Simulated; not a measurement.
# Ga2O3 (C2/m): converging the G0W0 gap

Aim: see how the G0W0 gap of Ga2O3 (C2/m) on r2SCAN moves with empty bands and screening cutoff, and what each rung costs.

Main program and level: unnamed code; G0W0 on r2SCAN, plane waves, PAW.

**1. Starting point**

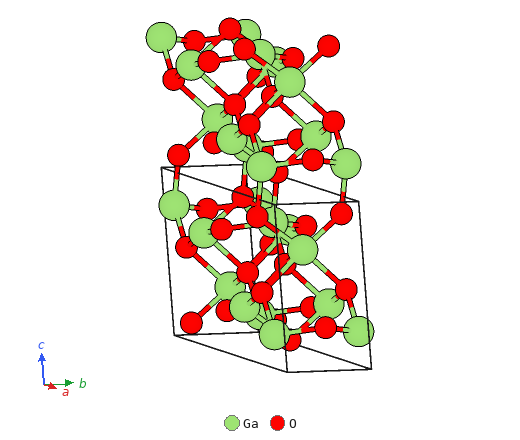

The starting structure, seen slightly off an axis (gallium green, oxygen red). 1×1×2 cells are drawn. This picture shows the conventional cell, with its axes. Some periodic images of atoms are drawn too.

The cell and positions come from the Crystallography Open Database and are kept as given unless a step says otherwise. The default PAW set here is soft_2. Its files were made with PBE.

**2. 94 empty bands, screening to 54 eV**

G0W0 replaces the xc potential by the self-energy, built once from these orbitals. Only a window of levels is corrected, while the sums run over the empty bands that the input names.

input.yaml reads:

```yaml
crystal:
  lattice:
    - [6.107, -1.51855, 0.0]
    - [6.107, 1.51855, 0.0]
    - [-1.3859888959, 0.0, 5.630008738]
  atoms:
    - { symbol: Ga, position: [0.0905, 0.0905, 0.7946] }
    - { symbol: Ga, position: [0.9095, 0.9095, 0.2054] }
    - { symbol: Ga, position: [0.65866, 0.65866, 0.31402] }
    - { symbol: Ga, position: [0.34134, 0.34134, 0.68598] }
    - { symbol: O, position: [0.1645, 0.1645, 0.1098] }
    - { symbol: O, position: [0.8355, 0.8355, 0.8902] }
    - { symbol: O, position: [0.1733, 0.1733, 0.5632] }
    - { symbol: O, position: [0.8267, 0.8267, 0.4368] }
    - { symbol: O, position: [0.4959, 0.4959, 0.2566] }
    - { symbol: O, position: [0.5041, 0.5041, 0.7434] }
kpoints:
  mp_grid: { grid: [6, 6, 4] }
hamiltonian:
  xc: r2scan
scf:
  occupations: { method: fixed }
gw:
  n_empty_bands: 94
  ecut_chi: 54
  qp_bands: [v3, c3]
  qp_kpoints: band_edges
  screening: { model: contour_deformation }
```

Started as:

```bash
$ dft run input.yaml --threads 3 --pin off --max-ram 92160MiB --backend cuda --events-out ev --progress --plain --runs-dir out --devices 1 --max-vram 13GiB  # rebuilt from the run's record
```

Numbers of over 12 decimals in the logs are rounded to 6 here.

The program printed:

```text
GPUs: using 1 of 1 available (devices: 1).
Engine: dft, x86_64-unknown-linux-gnu
Pseudopotentials: kind: paw
Pseudopotential: Ga, paw, valence charge 13, recommended cutoff 500 eV (meta_gga), Ga.paw
Pseudopotential: O, paw, valence charge 6, recommended cutoff 500 eV (meta_gga), O.paw
Functional definition: r2SCAN
  parameter k0 = 0.174
  parameter k1 = 0.065
  parameter a1 = 4.9479
  exchange = r2scan_x(k0 = k0, k1 = k1, a1 = a1)
  correlation = r2scan_c
device memory: the entry about to start is reckoned to put 3.5 GiB on a device that reports 28.9 GiB free (of which the cap on the GPU budget leaves the run 13.0 GiB)
GPU FFT provider: cuFFT
GPU libraries: cuBLAS 13.8.2, cuFFT 12.4.0, cuSOLVER 12.3.4
Crystal: 10 atoms, lattice volume = 104.423 Å³
Basis set: ecut = 500 eV, 2661 PW (Γ), exchange–correlation on 192×192×180 points (64 copies of the dense FFT grid, shifted against one another)
Bands: 54, of which v1, the nominal top of the filled ones, is band 44 counted from 1 (43 counted from 0)
Symmetry: 4 space group operations
Space group: C2/m (ITA 12), of the structure as read, at distance tolerance 4.7e-5 Å
k-points: 47 of 144
Non-local potential: Ga, projectors of the file, l = 0: 2, l = 1: 2, l = 2: 3, l = 3: 1
Non-local potential: O, projectors of the file, l = 0: 2, l = 1: 2, l = 2: 1
PAW form: soft (Blöchl's): semilocal exchange-correlation on the pseudo side does not see the compensation charge
PAW frozen core: Ga, regenerated for the run's functional (the file was generated under x = pbe(κ = 0.804, μ = 0.219515), c = pbe(β = 0.066725))
PAW frozen core: O, regenerated for the run's functional (the file was generated under x = pbe(κ = 0.804, μ = 0.219515), c = pbe(β = 0.066725))
PAW one-centre angular grid: Ga, 590 points (default); XC on 160 Gauss nodes
PAW one-centre angular grid: O, 302 points (default); XC on 160 Gauss nodes
Initial density: superposition of atomic densities (neutral atoms: chi_scale 0, normalization atom), corrected by the library's trained network
Initial wavefunctions: pseudopotential atomic-orbital guess
GPU buffer pool allocated for 103680 grid points (all kernels)
GPU transforms: local potential: pruned to the plane-wave sphere, on 45×45×45; band sums: pruned to the plane-wave sphere, on 48×48×45
Functional: x = r2scan, c = r2scan; τ floored in thin density (d = 2e-4 eV/Å³)
SCF iter   1: F=—  HF=-18577.669606 eV  |F-HF|=—  |Δ(HF+E_count)|=         —  Δρ=1.36e-2  dr2=8.51e-2  dr2_τ=4.04e-1  ethr=1.77e-3  ⟨swp⟩=4.9  Hψ=8122  notcnv=0  defer=372
preconditioner: auto → Resta (q_TF=auto, 2.652 Å⁻¹)  ε∞=4.2  [insulator: Δε(μ)=3.110 eV  Ē_g=19.003 eV  n_scr=34 (ndim 8)  ℏωp=34.1 eV  f_vac=0.014  ε∞_Penn≈4.2]
SCF iter   2: F=—  HF=-18577.838841 eV  |F-HF|=—  |Δ(HF+E_count)|=   1.69e-1  Δρ=6.71e-3  dr2=2.58e-2  dr2_τ=9.93e-4  ethr=9.67e-5  ⟨swp⟩=3.0  Hψ=5206  notcnv=0  defer=376
SCF iter   3: F=—  HF=-18577.838452 eV  |F-HF|=—  |Δ(HF+E_count)|=   3.90e-4  Δρ=3.49e-3  dr2=4.30e-3  dr2_τ=5.05e-4  ethr=2.93e-5  ⟨swp⟩=3.0  Hψ=4397  notcnv=0  defer=376
SCF iter   4: F=—  HF=-18577.838036 eV  |F-HF|=—  |Δ(HF+E_count)|=   4.15e-4  Δρ=5.08e-4  dr2=1.81e-4  dr2_τ=5.68e-5  ethr=4.89e-6  ⟨swp⟩=2.0  Hψ=4235  notcnv=0  defer=376
SCF iter   5: F=—  HF=-18577.838097 eV  |F-HF|=—  |Δ(HF+E_count)|=   6.09e-5  Δρ=1.54e-4  dr2=1.29e-5  dr2_τ=1.82e-6  ethr=2.05e-7  ⟨swp⟩=2.1  Hψ=3497  notcnv=0  defer=224
SCF iter   6: F=—  HF=-18577.838113 eV  |F-HF|=—  |Δ(HF+E_count)|=   1.64e-5  Δρ=5.34e-5  dr2=2.27e-6  dr2_τ=3.15e-7  ethr=1.47e-8  ⟨swp⟩=2.0  Hψ=4423  notcnv=0  defer=187
SCF iter   7: F=—  HF=-18577.838113 eV  |F-HF|=—  |Δ(HF+E_count)|=   6.70e-7  Δρ=1.30e-5  dr2=1.56e-7  dr2_τ=1.07e-8  ethr=2.58e-9  ⟨swp⟩=2.0  Hψ=4385  notcnv=0  defer=187
SCF iter   8: F=-18577.838113 eV  HF=-18577.838113 eV  |F-HF|=1.57e-8  |Δ(HF+E_count)|=   1.15e-7  Δρ=4.91e-6  dr2=2.50e-8  dr2_τ=1.60e-9  ethr=1.14e-10  ⟨swp⟩=10.2  Hψ=9846  notcnv=0
SCF 1 converged in 8 iterations: F = -18577.838113 eV  dr2 = 2.50e-8
  greatest PAW one-centre occupation: 0.997 electrons in one spin orbital (limit 2), on the Ga atom at site 3 (counted from 0), in its partial waves of l = 2
device memory: the entry about to start is reckoned to put 4.0 GiB (of the 4.2 GiB reckoned in all, the device holds 0.2 GiB already) on a device that reports 28.1 GiB free (of which the cap on the GPU budget leaves the run 12.9 GiB)
NSCF: frozen V_eff on 47 k-points
the band table was solved once the SCF had ended and its energy, with any forces and stress, was formed, with the checks that follow a solve (10024 applications of the Hamiltonian). They found nothing against the state; the energy, forces and stress were not computed again (output.eigenvalues in the input reference)
device memory: the entry about to start is reckoned to put 2.7 GiB on a device that reports 30.0 GiB free (of which the cap on the GPU budget leaves the run 13.0 GiB)
NSCF: frozen V_eff on 47 k-points
G₀W₀ screening: q 1/47
[... further progress lines ...]
device memory: the entry about to start is reckoned to put 0.8 GiB on a device that reports 27.5 GiB free (of which the cap on the GPU budget leaves the run 13.0 GiB)
NSCF: frozen V_eff on 1 k-points
device memory: the entry about to start is reckoned to put 0.8 GiB on a device that reports 40.9 GiB free (of which the cap on the GPU budget leaves the run 13.0 GiB)
NSCF: frozen V_eff on 1 k-points
device memory: the entry about to start is reckoned to put 0.8 GiB on a device that reports 40.9 GiB free (of which the cap on the GPU budget leaves the run 13.0 GiB)
NSCF: frozen V_eff on 1 k-points
SCF converged after 8 iterations
Free energy (F): -18577.838113 eV
Harris-Foulkes:  -18577.838113 eV  (|F-HF|=1.57e-8)
Internal energy: -18577.838113 eV  (E = F + TS)
E sigma→0 (E₀):  -18577.838113 eV
Fermi energy:    7.760477 eV
--- Per-component energies (eV) ---
  E_band       = -151.287869
  E_kinetic    = 1525.662590
  E_local      = -9105.876055  (includes V_loc(G=0)·N_el)
  E_nonlocal   = 2029.775865
  E_hartree    = 4101.654093
  E_xc         = -684.276109
  E_vxc        = -863.632362  (∫ρ·V_xc dr)
  E_paw        = -9017.207008  (= ΣΔE_a)
  E_vpaw       = -1992.257051  (= ΣTr[D̂ρ^β])
  E_aug_tail   = 0.006025  (compensation charges beyond the density's cutoff)
  E_vtau       = 51.719040  (kinetic-family band-sum trace: ∫τ·v_τ [+ j·A + Jᵃ·Aᵃ] dr)
  E_ewald      = -7424.773589
  E_core_change = -2.803925  (= ΣΔE_core)
  E_smearing   = -0.000000  (= −TS)
  E_closure    = -0.000000  (closes the sum)
  Σ components = -18577.838113   (vs F -18577.838113, Δ=0.00e0)
--- Band table (eV; the first three rows and the last of 47) ---
  k-point 0: bands = [... 40 lower, 7.1189, 7.2926, 7.4918, 7.7448, 10.8601, 14.2332, 15.2380, 15.3812, ... 6 higher]
  k-point 1: bands = [... 40 lower, 7.1382, 7.2286, 7.2955, 7.5078, 11.7641, 14.3915, 15.1071, 15.4712, ... 6 higher]
  k-point 2: bands = [... 40 lower, 7.1118, 7.1539, 7.2981, 7.4617, 13.2521, 13.3629, 15.3153, 15.8351, ... 6 higher]
  k-point 46: bands = [... 40 lower, 7.1537, 7.1764, 7.1840, 7.7605, 13.6932, 13.8060, 14.8150, 15.1322, ... 6 higher]
--- G₀W₀: contour deformation, 6 samples at zero and on the imaginary axis and 2 off it, 144 q-points, 94 empty bands' worth ---
  eigenvalues of the whole cell's RPA ε∞ on this k-mesh (on a slab, of 1 + 4πα/V) = 3.4628, 3.5713, 3.5928; static W/v taken at q = 0 is 0.279641
  gw.qp_kpoints: band_edges: 45 of 47 stored k-points solved, in 1 pass; an edge of the gap read off the rows below is read off those points alone
    valence top: of the k-points left out ik 28 came nearest to being solved in a further pass, in band 44 (counted from 1, as in the quasiparticle table): it holds the edge there only if its correction is more favourable than any solved in that band by at least 0.627 eV; those differ by 0.169 eV
    conduction bottom: of the k-points left out ik 28 came nearest to being solved in a further pass, in band 45 (counted from 1, as in the quasiparticle table): it holds the edge there only if its correction is more favourable than any solved in that band by at least 4.633 eV; those differ by 0.539 eV
    ik  band        ε_KS         Σx   Σc(E_QP)       V_xc       Z   E_QP_lin       E_QP  E_QP is
     0    42      7.2926   -27.2652     4.9451   -21.9255  0.7871     6.8963     6.8980  root
     0    43      7.4918   -27.3083     4.8033   -22.1515  0.7892     7.1370     7.1383  root
     0    44      7.7448   -27.7773     4.9069   -22.5099  0.7915     7.3828     7.3842  root
     0    45     10.8601   -11.8185    -3.3054   -16.2166  0.8503    11.9600    11.9527  root
     0    46     14.2332   -11.2816    -3.7559   -16.5975  0.8342    15.8161    15.7933  root
     0    47     15.2380    -9.3996    -3.7761   -14.4207  0.8415    16.4966    16.4830  root
     1    42      7.2286   -28.2939     4.5962   -23.3186  0.7945     6.8480     6.8495  root
     1    43      7.2955   -26.8200     4.9691   -21.3771  0.7871     6.8191     6.8217  root
     1    44      7.5078   -27.2291     4.8909   -21.9628  0.7871     7.1308     7.1324  root
     1    45     11.7641   -12.8726    -3.0929   -17.2103  0.8420    13.0192    13.0090  root
     1    46     14.3915   -11.7208    -3.7541   -17.0787  0.8303    16.0208    15.9951  root
     1    47     15.1071   -12.2424    -3.8265   -17.7236  0.8300    16.7900    16.7618  root
     2    42      7.1539   -27.7947     4.7103   -22.7633  0.7919     6.8317     6.8328  root
     2    43      7.2981   -28.3617     4.5707   -23.4246  0.7953     6.9302     6.9316  root
     2    44      7.4617   -27.1357     4.9820   -21.7392  0.7848     7.0451     7.0471  root
     2    45     13.2521   -13.0044    -3.3848   -17.8447  0.8346    14.7258    14.7076  root
     2    46     13.3629   -12.6537    -3.3597   -17.5009  0.8322    14.8704    14.8503  root
     2    47     15.3153   -11.9280    -3.9309   -17.5365  0.8278    17.0239    16.9928  root
     3    42      7.1355   -26.7718     4.9811   -21.3453  0.7846     6.6878     6.6902  root
     3    43      7.3542   -27.1636     4.9061   -21.8537  0.7867     6.9485     6.9504  root
     3    44      7.7334   -27.8435     4.9514   -22.5080  0.7910     7.3478     7.3493  root
     3    45     12.1731   -12.7775    -3.1854   -17.2791  0.8401    13.5014    13.4894  root
     3    46     14.6569   -11.1986    -3.8381   -16.6205  0.8308    16.2658    16.2407  root
     3    47     15.6831   -12.3953    -3.9940   -18.1962  0.8270    17.5257    17.4900  root
[...]
45    46     13.8264   -12.6231    -3.5166   -17.6842  0.8307    15.3933    15.3709  root
    45    47     14.6370    -9.7471    -3.7898   -14.8145  0.8437    15.9286    15.9145  root
    46    42      7.1764   -27.2784     4.8768   -22.0223  0.7891     6.7955     6.7971  root
    46    43      7.1840   -28.3056     4.6288   -23.2878  0.7938     6.7935     6.7951  root
    46    44      7.7605   -27.2202     5.0084   -21.8467  0.7871     7.3939     7.3954  root
    46    45     13.6932   -12.7411    -3.5089   -17.7845  0.8342    15.2486    15.2277  root
    46    46     13.8060   -11.9909    -3.5556   -17.0455  0.8318    15.3261    15.3050  root
    46    47     14.8150   -12.1727    -3.8193   -17.5364  0.8279    16.3842    16.3593  root
```

Elapsed: 2.4 min, on 1 × NVIDIA H100 80GB HBM3 (shared by 6 runs) with 3 threads of AMD EPYC 7R13 (Zen 3), shared host; peak memory 1.8 GiB; 4.1 min of CPU time.

Numbers from this step:

```yaml
bands_summed: 138
rpa_eps_infinity_on_this_mesh_eigenvalues: 3.463, 3.571, 3.593
plane_waves_in_the_screening_matrix: 97
q_points_in_the_mesh: 144
g0w0_gap_on_the_mesh: 4.557 eV
k_of_the_valence_top: -0.5, -0.5, -0.5
k_of_the_conduction_bottom: 0, 0, 0
starting_gap_on_the_mesh: 3.100 eV
z_at_the_valence_top: 0.7871
z_at_the_conduction_bottom: 0.8503
least_direct_g0w0_gap_on_the_computed_points: 4.569 eV
```

The gap on the mesh goes from 3.10 eV to 4.56 eV, a correction of +1.46 eV. Between the two edge states, bare exchange in place of the xc potential would open the gap by 9.77 eV, and correlation takes back 8.31 eV.

**3. 266 empty bands, screening to 108 eV**

Another rung: the empty bands reach about as high as the screening cutoff, so the two stay in balance.

input.yaml: that of step 2 with these lines changed.

```diff
@@ -23,4 +23,4 @@
 gw:
-  n_empty_bands: 94
-  ecut_chi: 54
+  n_empty_bands: 266
+  ecut_chi: 108
   qp_bands: [v3, c3]
```

The program printed:

```text
GPUs: using 1 of 1 available (devices: 1).
[...]
GPU FFT provider: cuFFT
GPU libraries: cuBLAS 13.8.2, cuFFT 12.4.0, cuSOLVER 12.3.4
Crystal: 10 atoms, lattice volume = 104.423 Å³
Basis set: ecut = 500 eV, 2661 PW (Γ), exchange–correlation on 192×192×180 points (64 copies of the dense FFT grid, shifted against one another)
Bands: 54, of which v1, the nominal top of the filled ones, is band 44 counted from 1 (43 counted from 0)
Symmetry: 4 space group operations
[...]
k-points: 47 of 144
[...]
GPU buffer pool allocated for 103680 grid points (all kernels)
[...]
SCF iter   1: F=—  HF=-18577.669606 eV  |F-HF|=—  |Δ(HF+E_count)|=         —  Δρ=1.36e-2  dr2=8.51e-2  dr2_τ=4.04e-1  ethr=1.77e-3  ⟨swp⟩=4.9  Hψ=8122  notcnv=0  defer=372
[...]
SCF iter   8: F=-18577.838113 eV  HF=-18577.838113 eV  |F-HF|=1.57e-8  |Δ(HF+E_count)|=   1.15e-7  Δρ=4.91e-6  dr2=2.50e-8  dr2_τ=1.60e-9  ethr=1.14e-10  ⟨swp⟩=10.2  Hψ=9846  notcnv=0
SCF 1 converged in 8 iterations: F = -18577.838113 eV  dr2 = 2.50e-8
[...]
NSCF: frozen V_eff on 47 k-points
[...]
G₀W₀ screening: q 1/47
[... further progress lines ...]
[...]
SCF converged after 8 iterations
Free energy (F): -18577.838113 eV
[...]
Internal energy: -18577.838113 eV  (E = F + TS)
E sigma→0 (E₀):  -18577.838113 eV
Fermi energy:    7.760477 eV
[...]
--- Band table (eV; the first three rows and the last of 47) ---
  k-point 0: bands = [... 40 lower, 7.1189, 7.2926, 7.4918, 7.7448, 10.8601, 14.2332, 15.2380, 15.3812, ... 6 higher]
  k-point 1: bands = [... 40 lower, 7.1382, 7.2286, 7.2955, 7.5078, 11.7641, 14.3915, 15.1071, 15.4712, ... 6 higher]
  k-point 2: bands = [... 40 lower, 7.1118, 7.1539, 7.2981, 7.4617, 13.2521, 13.3629, 15.3153, 15.8351, ... 6 higher]
  k-point 46: bands = [... 40 lower, 7.1537, 7.1764, 7.1840, 7.7605, 13.6932, 13.8060, 14.8150, 15.1322, ... 6 higher]
[...]
0    42      7.2926   -27.2652     4.7471   -21.9255  0.7819     6.6961     6.7000  root
     0    43      7.4918   -27.3083     4.6026   -22.1515  0.7836     6.9344     6.9377  root
     0    44      7.7448   -27.7773     4.7127   -22.5099  0.7857     7.1869     7.1901  root
     0    45     10.8601   -11.8185    -3.4993   -16.2166  0.8457    11.7633    11.7588  root
     0    46     14.2332   -11.2816    -4.1087   -16.5975  0.8306    15.4528    15.4404  root
     0    47     15.2380    -9.3996    -4.0762   -14.4207  0.8394    16.1901    16.1829  root
     1    42      7.2286   -28.2939     4.4112   -23.3186  0.7887     6.6613     6.6645  root
     1    43      7.2955   -26.8200     4.7892   -21.3771  0.7823     6.6369     6.6418  root
[...]
46    44      7.7605   -27.2202     4.8079   -21.8467  0.7816     7.1914     7.1949  root
    46    45     13.6932   -12.7411    -3.8189   -17.7845  0.8295    14.9297    14.9176  root
    46    46     13.8060   -11.9909    -3.8543   -17.0455  0.8272    15.0185    15.0063  root
    46    47     14.8150   -12.1727    -4.1436   -17.5364  0.8236    16.0490    16.0350  root
```

The job ended after 4.9 min (1 × NVIDIA H100 80GB HBM3 (shared by 6 runs) with 3 threads; peak memory 2.7 GiB; 8.8 min of CPU time).

Numbers from this step:

| Property | Result |
| --- | --- |
| bands summed | 310 |
| RPA ε∞ on this mesh (eigenvalues) | 3.458, 3.569, 3.589 |
| plane waves in the screening matrix | 275 |
| q-points in the mesh | 144 |
| G0W0 gap on the mesh | 4.564 eV |
| k of the valence top | -0.5, -0.5, -0.5 |
| k of the conduction bottom | 0, 0, 0 |
| starting gap on the mesh | 3.100 eV |
| Z at the valence top | 0.7816 |
| Z at the conduction bottom | 0.8457 |
| least direct G0W0 gap on the computed points | 4.569 eV |

Against the run with 6×6×4 mesh, 94 empty bands, screening to 54 eV, the gap moves by +0.007 eV.

(Part 1 of 2 ends here.)

[Paths, hosts, dates, memory and timing lines, banners, echoed tables and standing remarks are left out of the program output.]

[Logs are printed without paths, hosts, clocks, repeated set-up lines and the standing remarks that a program may print on its own settings, such as how far it seeks lower states.]

[Runs of the session that timed out or met a known fault of the program may be left out.]

[Cells called generated may have been cut or substituted from an entry of the Crystallography Open Database or the Materials Project.]

[Hosts, paths, dates, database ids (printed as entryN), source tags and the programs' standing remarks are cut or masked in the printed files.]
